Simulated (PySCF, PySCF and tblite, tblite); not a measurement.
# C₇H₈FN: telling isomers apart by computed NMR, part 3 of 4

PySCF and tblite. Atoms count from 0. The steps go on from the part before.

## 15. Couplings, isomer C, conformer 1: B3LYP/pcJ-1+6-31G*

Job settings and geometry (Å):

```
{"job": {"xc": "B3LYP", "basis": {"default": "6-31G*", "H": "pcJ-1", "F": "pcJ-1"}, "nuclei": ["H", "F", "P", "Si", "B"], "kind": "j"}, "charge": 0, "multiplicity": 1}
N      2.157848     2.694135     0.385401
C      1.397293     1.845394     0.484530
C      0.447542     0.782054     0.617031
C      0.883498    -0.559520    -0.023080
C     -0.313180    -1.450979     0.310688
C     -1.448147    -0.471525    -0.059034
F     -2.232877    -0.170865     1.031797
C     -0.614668     0.728923    -0.509027
C      0.454821     0.041563    -1.371519
H      0.073902     0.749282     1.643334
H      1.876995    -0.965298     0.140247
H     -0.363218    -1.720629     1.364989
H     -0.334689    -2.359716    -0.288203
H     -2.131824    -0.841174    -0.829047
H     -1.149407     1.617847    -0.828104
H      1.178894     0.739842    -1.783323
H      0.110218    -0.647305    -2.140276
```

The program printed:

```text
coarse grid: 14712 points
cycle   1  E = -426.0651951781  dE =  1.470e+00  |g| = 6.560e-01  |ddm| = 3.924e+00
cycle   2  E = -425.8790905914  dE =  1.861e-01  |g| = 1.173e+00  |ddm| = 1.667e+00
cycle   3  E = -426.1409059451  dE = -2.618e-01  |g| = 2.490e-01  |ddm| = 1.196e+00
cycle   4  E = -426.1539876305  dE = -1.308e-02  |g| = 7.008e-02  |ddm| = 2.558e-01
cycle   5  E = -426.1549092587  dE = -9.216e-04  |g| = 1.750e-02  |ddm| = 7.487e-02
cycle   6  E = -426.1549658013  dE = -5.654e-05  |g| = 5.745e-03  |ddm| = 1.934e-02
cycle   7  E = -426.1549722070  dE = -6.406e-06  |g| = 1.222e-03  |ddm| = 6.348e-03
final grid: 144032 points
cycle   8  E = -426.1043512850  dE = -7.947e-05  |g| = 8.996e-03  |ddm| = 3.548e-02
cycle   9  E = -426.1043265461  dE =  2.474e-05  |g| = 1.424e-02  |ddm| = 2.115e-02
cycle  10  E = -426.1043686996  dE = -4.215e-05  |g| = 2.032e-03  |ddm| = 1.383e-02
cycle  11  E = -426.1043694306  dE = -7.310e-07  |g| = 8.411e-04  |ddm| = 2.379e-03
cycle  12  E = -426.1043695738  dE = -1.432e-07  |g| = 2.209e-04  |ddm| = 7.683e-04
cycle  13  E = -426.1043695827  dE = -8.835e-09  |g| = 4.864e-05  |ddm| = 1.981e-04
cycle  14  E = -426.1043695831  dE = -4.304e-10  |g| = 1.094e-05  |ddm| = 5.628e-05
converged SCF energy = -426.1043695831

Indirect spin-spin couplings (Hz)
  i      j    bonds     total        FC       PSO       DSO        SD
  6 F    9 H    4      1.665     1.171    -0.636     1.407    -0.277
  6 F   10 H    4      0.647     0.944     1.245    -1.460    -0.081
  6 F   11 H    3     30.414    29.777     0.571     0.687    -0.621
  6 F   12 H    3     13.855    14.230     1.180    -1.382    -0.174
  6 F   13 H    2     63.923    60.462     7.866    -0.767    -3.638
  6 F   14 H    3      1.856     0.526     1.573    -0.213    -0.030
  6 F   15 H    4      2.967     3.364     1.017    -1.551     0.137
  6 F   16 H    4     -2.578    -1.553     0.143    -1.247     0.078
  9 H   10 H    3     -0.255     0.065     0.813    -1.133         -
  9 H   11 H    4      0.266    -0.283    -1.220     1.769         -
  9 H   12 H    4     -0.551    -0.045     1.177    -1.683         -
  9 H   13 H    4     -1.020    -0.459     1.322    -1.884         -
  9 H   14 H    3     -0.251     0.051     0.752    -1.054         -
  9 H   15 H    4     -0.853    -0.193     1.407    -2.067         -
  9 H   16 H    4      7.027     7.678     1.572    -2.223         -
 10 H   11 H    3      1.526     1.673     0.349    -0.495         -
 10 H   12 H    3      1.581     1.730     0.384    -0.533         -
 10 H   13 H    4      0.154     0.733     1.306    -1.885         -
 10 H   14 H    4      5.768     6.451     1.651    -2.335         -
 10 H   15 H    3      3.611     3.683     0.321    -0.392         -
 10 H   16 H    3     -0.435    -0.034     0.887    -1.288         -
 11 H   12 H    2    -13.615   -13.306     1.661    -1.970         -
 11 H   13 H    3      1.042     1.669     1.275    -1.902         -
 11 H   14 H    4     -0.326     0.267     1.399    -1.992         -
 11 H   15 H    4      3.307     3.904     1.426    -2.023         -
 11 H   16 H    4     -0.349     0.196     1.199    -1.744         -
 12 H   13 H    3      8.092     7.885    -0.403     0.611         -
 12 H   14 H    4     -0.697    -0.103     1.332    -1.926         -
 12 H   16 H    4      0.238    -0.182    -0.959     1.378         -
 13 H   14 H    3      1.925     2.031     0.238    -0.344         -
 13 H   15 H    4     -0.748    -0.295     1.004    -1.458         -
 13 H   16 H    4      0.245    -0.187    -0.966     1.399         -
 14 H   15 H    3      3.557     3.618     0.289    -0.351         -
 14 H   16 H    3     -0.391    -0.006     0.854    -1.239         -
 15 H   16 H    2     -9.127    -8.784     1.768    -2.111         -
```

Run time: 31 s. Hardware: 1 thread of Intel Xeon 6985P-C at 2.30GHz, shared host.

In short: HOMO -8.38 eV, LUMO 0.79 eV; dipole 3.91 D.

## 16. Averages, isomer C: properties at WP04/pcSseg-1 in acetonitrile

Job settings and geometry (Å):

```
{"job": {"study": "conf", "smiles": "N#C[C@@H]1[C@@H]2C[C@H]1[C@H](F)C2", "search": {"seed": 5464, "n_embed": 45, "ff_keep": 10, "window": 2.5, "nmax": 2, "temps": [250, 298.15, 350], "t_ref": 298.15, "order": 0.001}, "level": {"nmr": {"xc": "WP04", "basis": "pcSseg-1", "solvent": "acetonitrile"}, "sp": {"xc": "PBE0", "basis": "def2-SVP", "solvent": "acetonitrile"}, "j": {"xc": "B3LYP", "basis": {"default": "6-31G*", "H": "pcJ-1", "F": "pcJ-1"}, "nuclei": ["H", "F", "P", "Si", "B"]}}, "kind": "conf"}, "charge": 0, "multiplicity": 1}
N      2.157848     2.694135     0.385401
C      1.397293     1.845394     0.484530
C      0.447542     0.782054     0.617031
C      0.883498    -0.559520    -0.023080
C     -0.313180    -1.450979     0.310688
C     -1.448147    -0.471525    -0.059034
F     -2.232877    -0.170865     1.031797
C     -0.614668     0.728923    -0.509027
C      0.454821     0.041563    -1.371519
H      0.073902     0.749282     1.643334
H      1.876995    -0.965298     0.140247
H     -0.363218    -1.720629     1.364989
H     -0.334689    -2.359716    -0.288203
H     -2.131824    -0.841174    -0.829047
H     -1.149407     1.617847    -0.828104
H      1.178894     0.739842    -1.783323
H      0.110218    -0.647305    -2.140276
```

The program printed:

```text
conformer  sym    E(xTB)   E(DFT)   G(298.15 K)  weight  dipole/D
    1     C1      0.000    0.000    0.000   1.0000    5.043

mean shielding (ppm) by class
class atoms           250 K   298.15 K      350 K
  0 N  0            -14.735    -14.735    -14.735
  1 C  1             47.647     47.647     47.647
  2 C  2             138.45     138.45     138.45
  3 C  3            126.577    126.577    126.577
  4 C  4             133.87     133.87     133.87
  5 C  5             74.038     74.038     74.038
  6 F  6            381.844    381.844    381.844
  7 C  7            120.469    120.469    120.469
  8 C  8            135.954    135.954    135.954
  9 H  9             29.124     29.124     29.124
 10 H  10             29.23      29.23      29.23
 11 H  11            29.992     29.992     29.992
 12 H  12            29.626     29.626     29.626
 13 H  13            26.459     26.459     26.459
 14 H  14            28.963     28.963     28.963
 15 H  15             29.59      29.59      29.59
 16 H  16            30.639     30.639     30.639
```

The search (ETKDG and KDG, MMFF94s, GFN2-xTB) embedded 45 structures, kept 1 distinct ones after the force field and 1 after xTB; 1 was carried on (window 2.5 kcal/mol at the search's own energies). Energies: PBE0/def2-SVP in acetonitrile with D3(BJ).

The conformers at 298 K:

| no. | group | mirror pair | ΔE xTB | ΔE DFT | ΔG | weight (%) | μ (D) | A, B, C (GHz) |
| --- | --- | --- | --- | --- | --- | --- | --- | --- |
| 1 | C1 | no | 0.00 | 0.00 | 0.00 | 100.0 | 5.04 | 3.33, 1.28, 1.13 |

Energies in kcal/mol. ΔG holds xTB vibrations and rotation, symmetry numbers and mirror pairs.

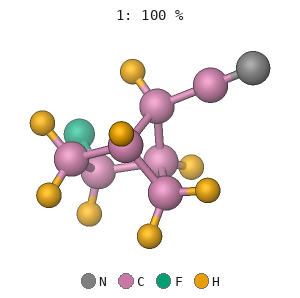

The one conformer.

Shifts against references run at the same level (1H TMS 31.98, 13C TMS 175.9 ppm of shielding), by class of atoms, at 298 K:

| atoms | environment | average |
| --- | --- | --- |
| C1 | nitrile carbon | 128.3 |
| C5 | sp3 CH bonded to F | 101.9 |
| C7 | sp3 CH in a ring | 55.5 |
| C3 | sp3 CH in a ring | 49.4 |
| C4 | sp3 CH2 in a ring | 42.1 |
| C8 | sp3 CH2 in a ring | 40.0 |
| C2 | sp3 CH α to a nitrile | 37.5 |
| H13 | hydrogen on an sp3 CH bonded to F | 5.52 |
| H14 | hydrogen on an sp3 CH in a ring | 3.01 |
| H9 | hydrogen on an sp3 CH α to a nitrile | 2.85 |
| H10 | hydrogen on an sp3 CH in a ring | 2.75 |
| H15 | hydrogen on an sp3 CH2 in a ring | 2.39 |
| H12 | hydrogen on an sp3 CH2 in a ring | 2.35 |
| H11 | hydrogen on an sp3 CH2 in a ring | 1.98 |
| H16 | hydrogen on an sp3 CH2 in a ring | 1.34 |
| N0 | nitrile nitrogen | -14.7 (σ) |
| F6 | fluorine on an sp3 carbon | 381.8 (σ) |

Couplings (Hz, B3LYP/pcJ-1+6-31G*; one pair named for each class, the eight largest averages at most for each number of bonds), from conformers that hold 100 % of the weight:

| pair | bonds | average |
| --- | --- | --- |
| F6–H13 | 2 | 63.9 |
| H11–H12 | 2 | -13.6 |
| H15–H16 | 2 | -9.1 |
| F6–H11 | 3 | 30.4 |
| F6–H12 | 3 | 13.9 |
| H12–H13 | 3 | 8.1 |
| H10–H15 | 3 | 3.6 |
| H14–H15 | 3 | 3.6 |
| H13–H14 | 3 | 1.9 |
| F6–H14 | 3 | 1.9 |
| H10–H12 | 3 | 1.6 |
| H9–H16 | 4 | 7.0 |
| H10–H14 | 4 | 5.8 |
| H11–H15 | 4 | 3.3 |
| F6–H15 | 4 | 3.0 |
| F6–H16 | 4 | -2.6 |
| F6–H9 | 4 | 1.7 |
| H9–H13 | 4 | -1.0 |
| H9–H15 | 4 | -0.8 |

Effective distances for nuclear Overhauser effects, ⟨r⁻⁶⟩^(−1/6) as a mean over all pairs of two classes, so longer than the nearest pair where a class holds remote atoms (Å): H11···H12 1.77; H15···H16 1.79; H12···H13 2.41; H9···H11 2.52; H12···H16 2.56; H13···H16 2.60; H10···H12 2.65; H13···H14 2.65.

## 17. GFN2-xTB relaxation, isomer D, conformer 1

Job settings and geometry (Å):

```
{"job": {"xc": "GFN2-xTB", "basis": "xTB", "kind": "relax"}, "charge": 0, "multiplicity": 1}
N      3.243700     0.396400     0.220900
C      2.226800    -0.165400     0.092900
C      0.977500    -0.861100    -0.048400
C     -0.192500    -0.487100     0.941300
C     -0.400100     1.020300     0.894100
C     -0.313900     1.208100    -0.630300
F     -1.502200     1.620700    -1.124800
C     -0.069100    -0.234500    -1.046500
C     -1.104500    -1.045800    -0.190500
H      1.122800    -1.939200    -0.176300
H     -0.226900    -0.996400     1.915800
H      0.389600     1.555500     1.418900
H     -1.375800     1.327100     1.297600
H      0.477100     1.903000    -0.947300
H      0.001100    -0.471300    -2.108300
H     -1.115500    -2.129200    -0.318300
H     -2.145200    -0.689000    -0.200700
```

The program printed:

```text
step      E/eV     max force
  0    -725.49207    2.905
  1    -725.45727    9.263
  2    -725.69921    1.397
  3    -725.74974    0.619
  4    -725.77642    0.367
  5    -725.79615    0.466
  6    -725.80211    0.269
  7    -725.80772    0.227
  8    -725.81181    0.273
  9    -725.81613    0.210
 10    -725.81887    0.136
 11    -725.82076    0.140
 12    -725.82249    0.179
 13    -725.82458    0.170
 14    -725.82654    0.108
 15    -725.82794    0.094
 16    -725.82900    0.093
 17    -725.83009    0.115
 18    -725.83130    0.120
 19    -725.83253    0.107
 20    -725.83382    0.105
 21    -725.83522    0.105
 22    -725.83655    0.084
 23    -725.83742    0.061
 24    -725.83785    0.043
 25    -725.83810    0.037
 26    -725.83810    0.037
 27    -725.83822    0.047
 28    -725.83824    0.186
 29    -725.83847    0.034
 30    -725.83853    0.037
 31    -725.83868    0.033
 32    -725.83873    0.018
 33    -725.83878    0.020
 34    -725.83881    0.019
 35    -725.83884    0.013
 36    -725.83886    0.013
 37    -725.83888    0.017
 38    -725.83890    0.018
 39    -725.83892    0.011
 40    -725.83893    0.008
 41    -725.83894    0.010
 42    -725.83895    0.009
 43    -725.83895    0.004
 44    -725.83896    0.004
 45    -725.83896    0.006
 46    -725.83896    0.007
 47    -725.83896    0.005
 48    -725.83897    0.003
```

Gain 0.347 eV; displacement 0.09 Å root mean square.

## 18. Shieldings, isomer D, conformer 1: WP04/pcSseg-1 in acetonitrile

Job settings and geometry (Å):

```
{"job": {"xc": "WP04", "basis": "pcSseg-1", "solvent": "acetonitrile", "kind": "nmr", "pop": false}, "charge": 0, "multiplicity": 1}
N      3.129005     0.538389     0.238298
C      2.163309    -0.061439     0.109303
C      0.950762    -0.808850    -0.046235
C     -0.209578    -0.567315     0.952624
C     -0.356811     0.954692     0.895490
C     -0.275833     1.143337    -0.634325
F     -1.436247     1.681871    -1.142399
C     -0.105741    -0.316391    -1.063866
C     -1.148690    -1.016442    -0.177581
H      1.187356    -1.867094    -0.173432
H     -0.211971    -1.034462     1.932523
H      0.439881     1.478926     1.420982
H     -1.319845     1.293581     1.274881
H      0.534389     1.800586    -0.964236
H     -0.013157    -0.512219    -2.127393
H     -1.180483    -2.093626    -0.319249
H     -2.153345    -0.601514    -0.185295
```

The program printed:

```text
coarse grid: 14712 points
cycle   1  E = -435.4464427886  dE =  1.311e+00  |g| = 9.578e-01  |ddm| = 3.909e+00
cycle   2  E = -435.1403906647  dE =  3.061e-01  |g| = 1.579e+00  |ddm| = 1.961e+00
cycle   3  E = -435.5814649594  dE = -4.411e-01  |g| = 3.752e-01  |ddm| = 1.394e+00
cycle   4  E = -435.6118968879  dE = -3.043e-02  |g| = 8.867e-02  |ddm| = 2.971e-01
cycle   5  E = -435.6132538533  dE = -1.357e-03  |g| = 2.652e-02  |ddm| = 7.749e-02
cycle   6  E = -435.6133862431  dE = -1.324e-04  |g| = 7.972e-03  |ddm| = 2.635e-02
cycle   7  E = -435.6133984413  dE = -1.220e-05  |g| = 2.010e-03  |ddm| = 7.945e-03
cycle   8  E = -435.6133993233  dE = -8.820e-07  |g| = 4.167e-04  |ddm| = 1.973e-03
final grid: 144032 points
cycle   9  E = -435.7053028698  dE = -1.043e-04  |g| = 9.602e-03  |ddm| = 6.944e-02
cycle  10  E = -435.7052753168  dE =  2.755e-05  |g| = 1.516e-02  |ddm| = 2.029e-02
cycle  11  E = -435.7053234077  dE = -4.809e-05  |g| = 2.343e-03  |ddm| = 1.269e-02
cycle  12  E = -435.7053242972  dE = -8.895e-07  |g| = 1.013e-03  |ddm| = 2.169e-03
cycle  13  E = -435.7053245000  dE = -2.028e-07  |g| = 2.765e-04  |ddm| = 7.596e-04
cycle  14  E = -435.7053245138  dE = -1.382e-08  |g| = 6.227e-05  |ddm| = 2.121e-04
cycle  15  E = -435.7053245145  dE = -6.883e-10  |g| = 1.448e-05  |ddm| = 5.743e-05
converged SCF energy = -435.7053245145

GIAO shielding tensors (ppm)
atom      isotropic    diamagn.    paramagn.     s11        s22        s33       span
  0 N      -17.339     343.347    -360.686   -178.503   -171.553    298.040    476.543
  1 C       51.544     261.464    -209.920    -69.160    -68.039    291.829    360.989
  2 C      140.058     255.653    -115.595    128.126    136.919    155.129     27.003
  3 C      127.144     249.021    -121.877    111.616    127.985    141.830     30.214
  4 C      135.198     251.522    -116.324    120.786    136.381    148.427     27.642
  5 C       74.346     247.427    -173.081     35.981     56.535    130.521     94.540
  6 F      387.690     476.217     -88.527    362.066    373.694    427.309     65.242
  7 C      121.752     249.830    -128.078    103.642    126.795    134.820     31.178
  8 C      138.662     253.223    -114.562    125.934    143.102    146.949     21.015
  9 H       29.130      29.843      -0.713     23.647     29.294     34.448     10.801
 10 H       29.169      31.002      -1.833     25.176     26.066     36.267     11.091
 11 H       29.372      31.264      -1.891     26.242     27.402     34.473      8.231
 12 H       29.902      29.922      -0.019     26.516     27.411     35.780      9.263
 13 H       26.375      30.997      -4.623     22.250     27.892     28.982      6.732
 14 H       28.973      31.261      -2.288     25.396     26.299     35.225      9.829
 15 H       30.082      30.836      -0.754     26.229     28.232     35.786      9.557
 16 H       30.410      31.206      -0.796     25.375     28.936     36.918     11.544
```

Wall time 22 s (1 thread of Intel Xeon 6985P-C at 2.30GHz, shared host).

This run: HOMO -10.07 eV, LUMO -1.78 eV; dipole 4.54 D.

## 19. Single-point energy, isomer D, conformer 1: PBE0/def2-SVP in acetonitrile

Changed since step 18:

```diff
@@ -1,2 +1,2 @@
-{"job": {"xc": "WP04", "basis": "pcSseg-1", "solvent": "acetonitrile", "kind": "nmr", "pop": false}, "charge": 0, "multiplicity": 1}
+{"job": {"xc": "PBE0", "basis": "def2-SVP", "solvent": "acetonitrile", "kind": "sp"}, "charge": 0, "multiplicity": 1}
 N      3.129005     0.538389     0.238298
```

The program printed:

```text
coarse grid: 14712 points
cycle   1  E = -425.1903891151  dE =  1.458e+00  |g| = 5.886e-01  |ddm| = 4.822e+00
cycle   2  E = -425.0820308627  dE =  1.084e-01  |g| = 9.479e-01  |ddm| = 2.035e+00
cycle   3  E = -425.2543084147  dE = -1.723e-01  |g| = 1.641e-01  |ddm| = 1.270e+00
cycle   4  E = -425.2598881341  dE = -5.580e-03  |g| = 5.047e-02  |ddm| = 1.993e-01
cycle   5  E = -425.2603794431  dE = -4.913e-04  |g| = 1.103e-02  |ddm| = 5.511e-02
cycle   6  E = -425.2604045003  dE = -2.506e-05  |g| = 3.444e-03  |ddm| = 2.213e-02
cycle   7  E = -425.2604069288  dE = -2.429e-06  |g| = 7.017e-04  |ddm| = 6.772e-03
final grid: 144032 points
cycle   8  E = -425.3217170047  dE = -5.275e-05  |g| = 8.979e-03  |ddm| = 1.035e-01
cycle   9  E = -425.3217026829  dE =  1.432e-05  |g| = 1.229e-02  |ddm| = 3.277e-02
cycle  10  E = -425.3217367519  dE = -3.407e-05  |g| = 1.127e-03  |ddm| = 2.101e-02
cycle  11  E = -425.3217369508  dE = -1.989e-07  |g| = 5.244e-04  |ddm| = 1.901e-03
cycle  12  E = -425.3217370029  dE = -5.205e-08  |g| = 1.753e-04  |ddm| = 5.505e-04
cycle  13  E = -425.3217370093  dE = -6.393e-09  |g| = 4.169e-05  |ddm| = 2.049e-04
cycle  14  E = -425.3217370096  dE = -3.378e-10  |g| = 8.326e-06  |ddm| = 7.241e-05
converged SCF energy = -425.3217370096
```

Run time: 9 s. Hardware: 1 thread of Intel Xeon 6985P-C at 2.30GHz, shared host.

This run: HOMO -8.78 eV, LUMO 0.63 eV; dipole 4.29 D.

## 20. Couplings, isomer D, conformer 1: B3LYP/pcJ-1+6-31G*

Changed since step 19:

```diff
@@ -1,2 +1,2 @@
-{"job": {"xc": "PBE0", "basis": "def2-SVP", "solvent": "acetonitrile", "kind": "sp"}, "charge": 0, "multiplicity": 1}
+{"job": {"xc": "B3LYP", "basis": {"default": "6-31G*", "H": "pcJ-1", "F": "pcJ-1"}, "nuclei": ["H", "F", "P", "Si", "B"], "kind": "j"}, "charge": 0, "multiplicity": 1}
 N      3.129005     0.538389     0.238298
```

The program printed:

```text
coarse grid: 14712 points
cycle   1  E = -426.0649005613  dE =  1.468e+00  |g| = 6.601e-01  |ddm| = 3.926e+00
cycle   2  E = -425.8662628920  dE =  1.986e-01  |g| = 1.203e+00  |ddm| = 1.693e+00
cycle   3  E = -426.1415183254  dE = -2.753e-01  |g| = 2.494e-01  |ddm| = 1.219e+00
cycle   4  E = -426.1546063404  dE = -1.309e-02  |g| = 7.073e-02  |ddm| = 2.559e-01
cycle   5  E = -426.1555606251  dE = -9.543e-04  |g| = 1.773e-02  |ddm| = 7.835e-02
cycle   6  E = -426.1556214531  dE = -6.083e-05  |g| = 5.553e-03  |ddm| = 2.164e-02
cycle   7  E = -426.1556273207  dE = -5.868e-06  |g| = 1.237e-03  |ddm| = 5.807e-03
final grid: 144032 points
cycle   8  E = -426.1049608045  dE = -8.748e-05  |g| = 9.048e-03  |ddm| = 4.801e-02
cycle   9  E = -426.1049370406  dE =  2.376e-05  |g| = 1.409e-02  |ddm| = 2.096e-02
cycle  10  E = -426.1049785522  dE = -4.151e-05  |g| = 2.160e-03  |ddm| = 1.354e-02
cycle  11  E = -426.1049793824  dE = -8.302e-07  |g| = 8.587e-04  |ddm| = 2.489e-03
cycle  12  E = -426.1049795321  dE = -1.497e-07  |g| = 2.286e-04  |ddm| = 7.879e-04
cycle  13  E = -426.1049795415  dE = -9.391e-09  |g| = 4.957e-05  |ddm| = 1.981e-04
cycle  14  E = -426.1049795419  dE = -4.372e-10  |g| = 1.165e-05  |ddm| = 5.532e-05
converged SCF energy = -426.1049795419

Indirect spin-spin couplings (Hz)
  i      j    bonds     total        FC       PSO       DSO        SD
  6 F    9 H    4      1.189     1.563     1.064    -1.542     0.104
  6 F   10 H    4      1.244     1.502     1.285    -1.471    -0.072
  6 F   11 H    3     13.565    13.808     1.251    -1.311    -0.184
  6 F   12 H    3     30.338    29.721     0.524     0.701    -0.607
  6 F   13 H    2     63.860    60.510     7.698    -0.682    -3.666
  6 F   14 H    3      1.671     0.243     1.684    -0.223    -0.032
  6 F   15 H    4      2.219     2.626     1.003    -1.242    -0.168
  6 F   16 H    4      2.174     1.788    -0.564     1.243    -0.292
  9 H   10 H    3      3.495     3.521     0.322    -0.348         -
  9 H   11 H    4     -0.286     0.224     1.137    -1.647         -
  9 H   12 H    4      2.280     2.863     1.432    -2.014         -
  9 H   13 H    4     -0.925    -0.435     1.092    -1.582         -
  9 H   14 H    3      3.403     3.422     0.290    -0.309         -
  9 H   15 H    4      0.359    -0.171    -1.063     1.593         -
  9 H   16 H    4     -0.320     0.269     1.334    -1.923         -
 10 H   11 H    3      1.675     1.784     0.319    -0.428         -
 10 H   12 H    3      1.451     1.604     0.360    -0.513         -
 10 H   14 H    4      5.582     6.262     1.644    -2.324         -
 10 H   15 H    3      3.267     3.378     0.389    -0.501         -
 10 H   16 H    3     -0.448    -0.038     0.862    -1.272         -
 11 H   12 H    2    -13.636   -13.362     1.593    -1.868         -
 11 H   13 H    3      8.065     7.785    -0.553     0.834         -
 11 H   14 H    4     -0.871    -0.273     1.334    -1.932         -
 11 H   15 H    4      2.133     2.735     1.438    -2.040         -
 11 H   16 H    4     -0.563    -0.028     1.185    -1.721         -
 12 H   13 H    3      1.039     1.640     1.223    -1.824         -
 12 H   14 H    4     -0.152     0.452     1.395    -1.999         -
 12 H   16 H    4      0.196    -0.275    -1.136     1.607         -
 13 H   14 H    3      2.033     2.098     0.183    -0.248         -
 13 H   15 H    4      0.829     1.450     1.435    -2.056         -
 13 H   16 H    4     -0.990    -0.396     1.327    -1.921         -
 14 H   15 H    3      2.900     3.000     0.348    -0.448         -
 14 H   16 H    3     -0.435    -0.044     0.804    -1.195         -
 15 H   16 H    2     -8.934    -8.567     1.762    -2.129         -
```

Run time: 30 s. Hardware: 1 thread of Intel Xeon 6985P-C at 2.30GHz, shared host.

This run: HOMO -8.60 eV, LUMO 0.46 eV; dipole 3.34 D.

(Part 3 of 4 ends here.)
